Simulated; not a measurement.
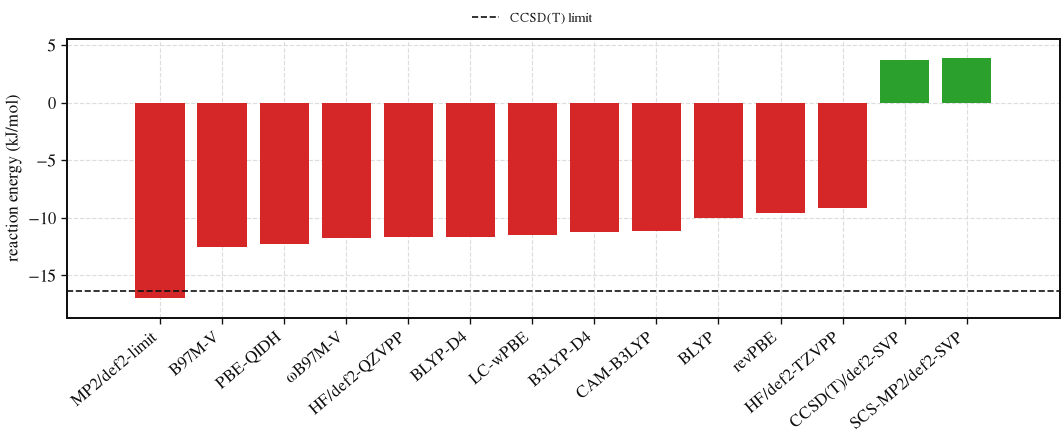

Electronic reaction energy of C₂H₉NOSiZn (C[N](C)[Zn][O][SiH3]) + BNH₄O (NBO) → ZnSiH₄O₂ ([OH][Zn][O][SiH3]) + C₂H₉BN₂ (CN(C)BN) (SMILES in brackets) at several levels (functionals in def2-TZVPP unless a basis is named), isolated molecules at PBE0-D4 triple-zeta geometries, minima by their frequencies, no zero-point or thermal terms. The line is frozen-core CCSD(T) at the basis limit (MP2 extrapolated from triple and quadruple zeta, plus CCSD(T) less MP2 in a smaller set). Choice of cores on heavy atoms: Zn/Cu 3s3p. PBE-QIDH holds a correlation term that converges slowly with the basis, so part of the distance to the limit is basis error. No dispersion term is added to PBE-QIDH, LC-wPBE, CAM-B3LYP, BLYP and revPBE. The distance of CCSD(T)/def2-SVP and SCS-MP2/def2-SVP to the limit includes basis error. The limit lies 4.3 kJ/mol from CCSD(T)/def2-TZVPP, so the line itself is uncertain by a part of that.

What range do the values span, the line included?

Answer. From −17.0 kJ/mol (MP2/def2-limit) to 3.9 kJ/mol (SCS-MP2/def2-SVP).

Which level comes closest to the line (CCSD(T) limit), and which misses most?

Answer. Closest MP2/def2-limit (−17.0 kJ/mol), against −16.4 kJ/mol; farthest SCS-MP2/def2-SVP (3.9 kJ/mol).

Known limits of this run: no scalar relativity up to krypton; one conformer of each flexible molecule.
